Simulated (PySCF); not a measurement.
# C₁₀H₁₁Cl₃N₂OTi: what the fields show

Input file:

```
{"job": {"kind": "inter", "xc": "PBE0", "basis": "def2-SVP", "disp": "d3bj", "pairs": false}, "charge": 0, "multiplicity": 1, "parts": [{"atoms": "0-21", "charge": 0, "multiplicity": 1}, {"atoms": "22-27", "charge": 0, "multiplicity": 1}]}
C      2.231178    -0.154691    -1.364658
C      0.963049     0.283762    -1.776866
C     -0.133469     0.052928    -0.991743
C      0.000083    -0.618957     0.241839
C      1.276936    -1.078850     0.655120
C      2.383238    -0.825456    -0.183356
C      1.403501    -1.756002     1.886835
C      0.311384    -1.961955     2.683703
C     -0.954766    -1.503940     2.298265
C     -1.119640    -0.837716     1.103052
O     -2.315981    -0.366314     0.738338
Ti    -2.843269     1.212807     0.371473
Cl    -4.446590     1.849375     1.697420
Cl    -2.946895     2.429777    -1.436558
Cl    -1.269244     2.330726     1.367258
H      3.086933     0.041160    -1.993216
H      0.857825     0.804700    -2.716678
H     -1.128984     0.377775    -1.316186
H      3.357979    -1.167783     0.132302
H      2.379919    -2.100817     2.192153
H      0.414145    -2.474139     3.628531
H     -1.814365    -1.645300     2.939994
N     -4.496724     0.056609    -0.681704
N     -5.141372    -0.912728     0.200038
H     -4.242220    -0.454695    -1.537699
H     -5.223485     0.731201    -0.952522
H     -5.512762    -0.381059     0.992456
H     -4.403399    -1.518668     0.568964
```

Run with:

```sh
OMP_NUM_THREADS=1 python cluster_run.py task.json out
```

Geometry: GFN2-xTB.

Level of theory: PBE0-D3(BJ)/def2-SVP, SCF density, gas phase (PySCF).

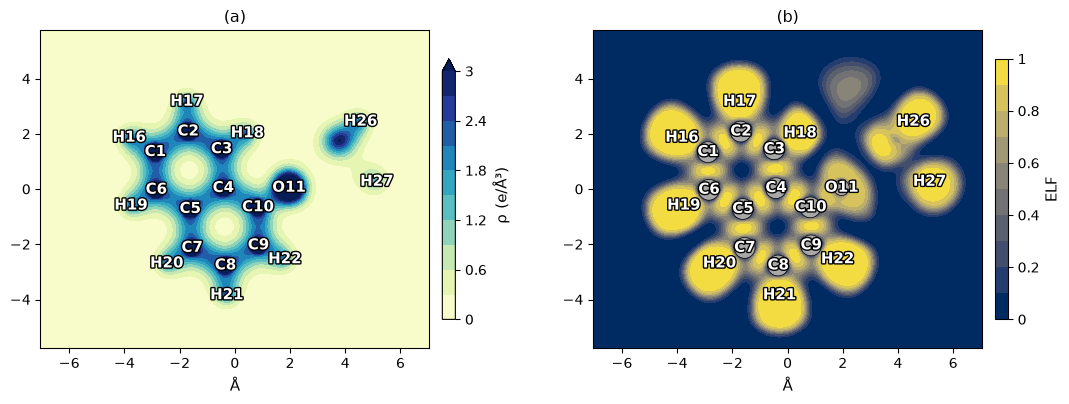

Figure 1. (a) total electron density; (b) electron localisation function on the plane of atoms C4, C3 and H18. Grey discs cover the atomic cores in the ELF map.

**Interpret the plot.**

Atoms in the plane: C, O and H.
C–O (1.34 Å): the density is about 2.4 e/Å³ at the midpoint; the ELF peaks at about 0.90 between the atoms, as expected for a shared but strongly polarised pair.
C–C (1.37 Å): the density is about 2.2 e/Å³ at the midpoint; the ELF peaks at about 0.95 between the atoms, as expected for a covalent bond.

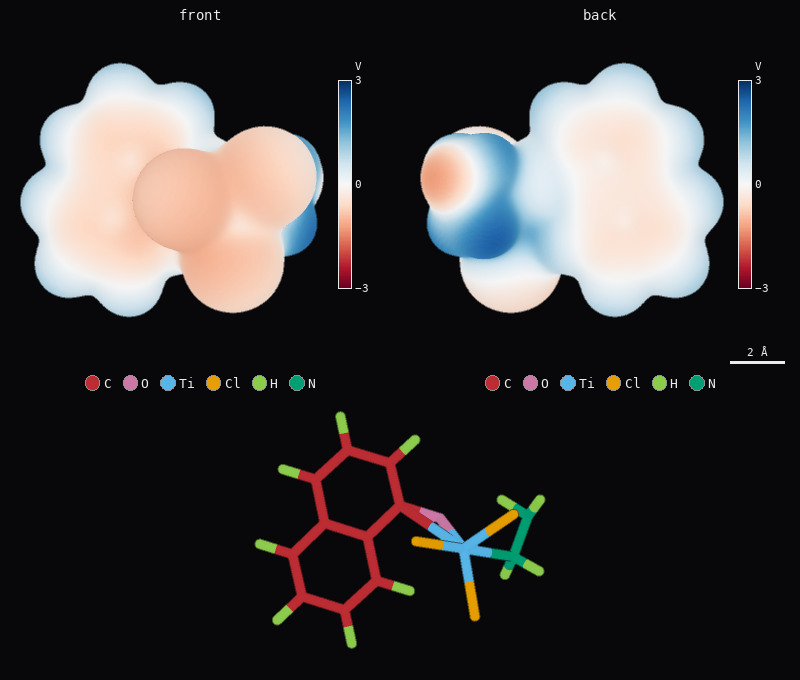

Figure 2. The molecular electrostatic potential painted on the density surface at 0.002 e/bohr³, seen from the front and from behind; red is negative and blue positive. The bare structure is drawn below in the same view.

**Describe the electrostatic potential map.**

The most negative region (about −1.2 V) lies over N24, the most positive (about +2.3 V) over H25. N24 is a likely acceptor of a hydrogen bond.

Cost: the PySCF run behind this (28 atoms in its input) took 4.4 min of wall time on one thread of Arm Neoverse V2, with a peak memory of 1.8 GiB. The host was shared, so the time is rough.
